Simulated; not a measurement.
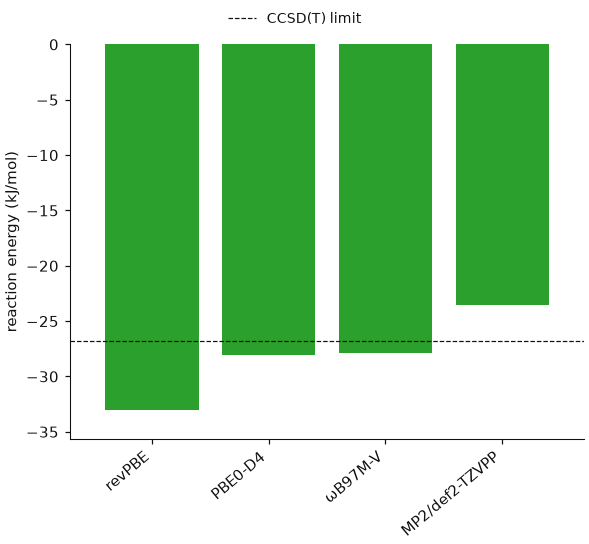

Electronic reaction energy of CH₄SSi (C[Si]S) [singlet] + H₂ ([H][H]) → SiH₂S ([SiH]S) [singlet] + CH₄ (C) (SMILES in brackets) at several levels (functionals in def2-TZVPP unless a basis is named), isolated molecules at PBE0-D4 triple-zeta geometries, minima by their frequencies, no zero-point or thermal terms. The line is frozen-core CCSD(T) at the basis limit (MP2 extrapolated from triple and quadruple zeta, plus CCSD(T) less MP2 in a smaller set). No dispersion term is added to revPBE. The distance of MP2/def2-TZVPP to the limit includes basis error.

Which level comes closest to the line (CCSD(T) limit), and which misses most?

Closest ωB97M-V (−27.9 kJ/mol), against −26.8 kJ/mol; farthest revPBE (−33.0 kJ/mol).

What do zero-point energy and temperature add?

Zero-point change 15.1 kJ/mol; at 298.15 K and 1 bar the CCSD(T) limit plus thermal terms gives an enthalpy of reaction of −15.0 and a free energy of −17.3 kJ/mol (harmonic PBE0-D4 modes, ideal gas).
